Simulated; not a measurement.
**CH4NOSi (doublet): density, localisation and related maps**

```yaml
atoms:
  - { symbol: H, position_ang: [-1.0702, -0.9132, -1.5226] }
  - { symbol: Si, position_ang: [0.5531, 0.3983, 0.0829] }
  - { symbol: O, position_ang: [1.2147, -0.8629, 0.9006] }
  - { symbol: C, position_ang: [-1.0818, -0.1302, -0.7413] }
  - { symbol: N, position_ang: [-2.1429, 0.3918, -0.3845] }
  - { symbol: H, position_ang: [0.2398, 1.5509, 0.9590] }
  - { symbol: H, position_ang: [1.5265, 0.7474, -0.9762] }
  - { symbol: H, position_ang: [0.7608, -1.1821, 1.6821] }
```

The product side of a reaction path; geometry: PBE0-D4/def2-TZVP.

Computed with UKS PBE0-D4/def2-TZVPP.

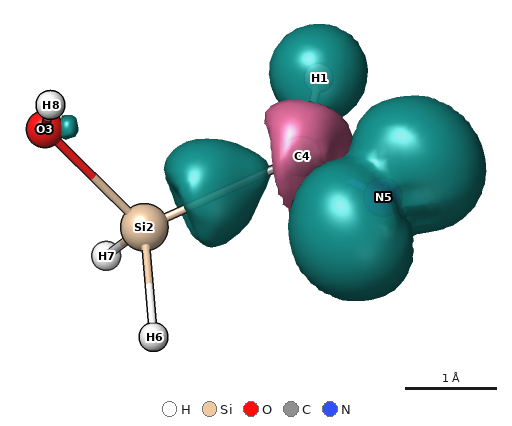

Figure 1. Isosurfaces of the spin density at +0.04 (teal) and −0.04 e/Å³ (pink), seen at a tilt.

Question: Which atoms carry the spin?

Answer: The unpaired spin (1 electron) lies mostly on N5 (about 0.8), H1 (about 0.1) and Si2 (about 0.1), in electrons by Hirshfeld's partition.

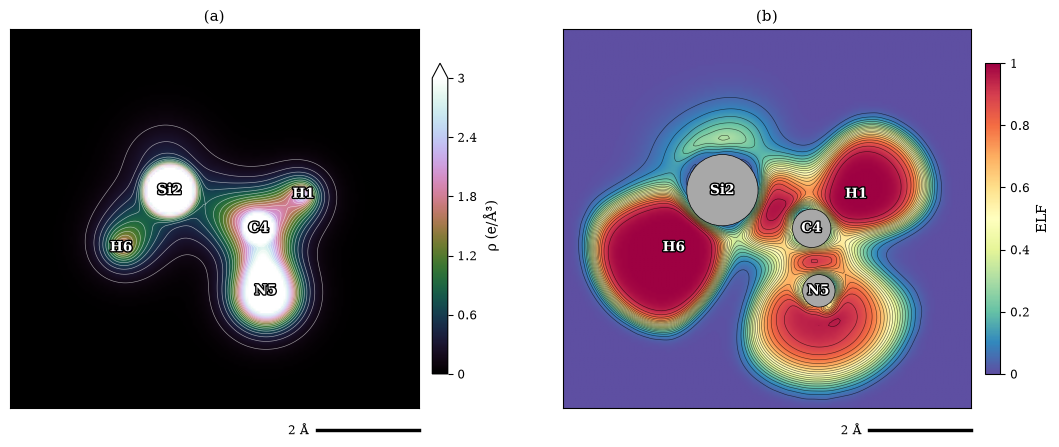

Figure 2. (a) electron density; (b) electron localisation function on the plane of atoms H1, C4 and Si2. Grey discs cover the atomic cores in the ELF map.

Question: What does the map show?

Answer: Atoms in the plane: H, Si, C and N.
C–N (1.24 Å): ρ at the midpoint is about 3.2 e/Å³; the ELF peaks at about 0.90 between the atoms (a multiple bond).
C–Si (1.91 Å): ρ at the midpoint is about 0.9 e/Å³; the ELF peaks at about 0.95 between the atoms, as expected for localised, covalent bonding.
C–H (1.11 Å): ρ at the midpoint is about 1.9 e/Å³; the ELF climbs to about 1 towards the hydrogen, as it does in any bond to H; an ordinary covalent bond to hydrogen.
Si–H (1.48 Å): ρ at the midpoint is about 0.84 e/Å³; the ELF climbs to about 1 towards the hydrogen.
The ELF also peaks beside N5, away from the bonds: non-bonding electrons, paired or unpaired.

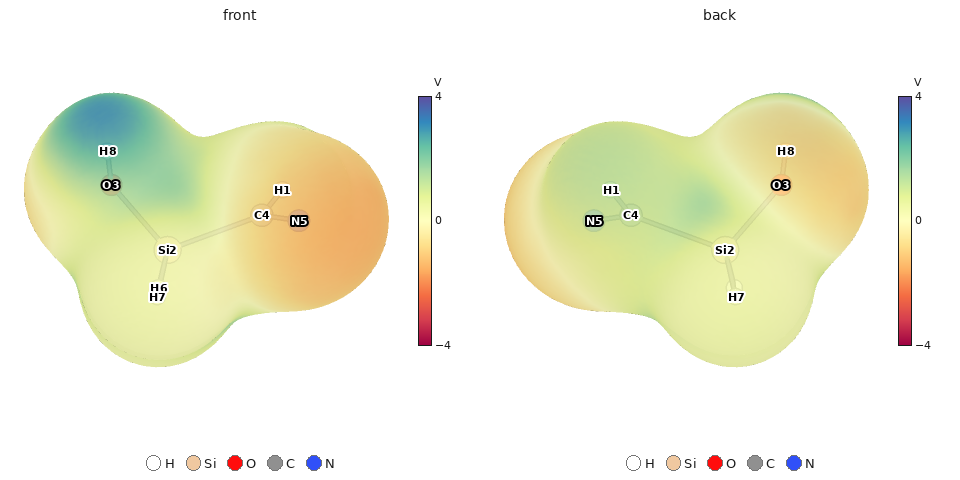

Figure 3. The electrostatic potential painted on the density surface at 0.002 e/bohr³, seen from the front and from behind; the colour scale runs from red (negative) to blue (positive).

Question: Where is the surface potential most negative and most positive?

Answer: The most negative region (about −1.6 V) lies over N5, the most positive (about +3.0 V) over H8. N5 is a likely acceptor of a hydrogen bond.

Timing: the PBE0-D4/def2-TZVPP run behind this (8 atoms in its input) needed 3.5 s of wall time on 4 threads of Arm Neoverse V1. Launch command: `dft run in.yaml --threads 4 --pin off --events-out ev --progress --plain --max-ram 9574MiB`. The host was shared with other jobs. The program was a development build.
